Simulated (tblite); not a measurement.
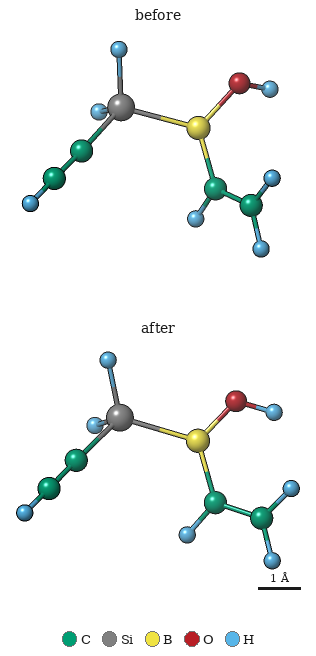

The structure of C4H7BOSi before (top) and after (bottom) a relaxation, at one scale.

The picture is a ball-and-stick view, seen at a tilt.

Computed with tblite, GFN2-xTB geometry optimisation, gas phase. 

Describe what moved and what it gained.

Over 112 geometry steps the energy falls by 0.719 eV. The atom that moves furthest after the best rigid fit is an H atom (0.70 Å). Largest moves by element: H 0.70 Å, C 0.33 Å, O 0.15 Å, B 0.10 Å, Si 0.08 Å. Near-neighbour distances that change, for instance: B–O 1.470 → 1.339 Å, C–Si 1.819 → 1.860 Å, B–Si 1.943 → 1.976 Å, C–H 1.084 → 1.053 Å. Bond angles that change, for instance: B–Si–H 106.4° → 116.2°, C–Si–H 109.8° → 104.1°, B–Si–H 108.7° → 113.8°. Among other motions, groups turn about B–O by about 50°, B–C by about 20°. Cost: 1.1 s on 1 thread of Arm Neoverse N1, with other jobs on the host.
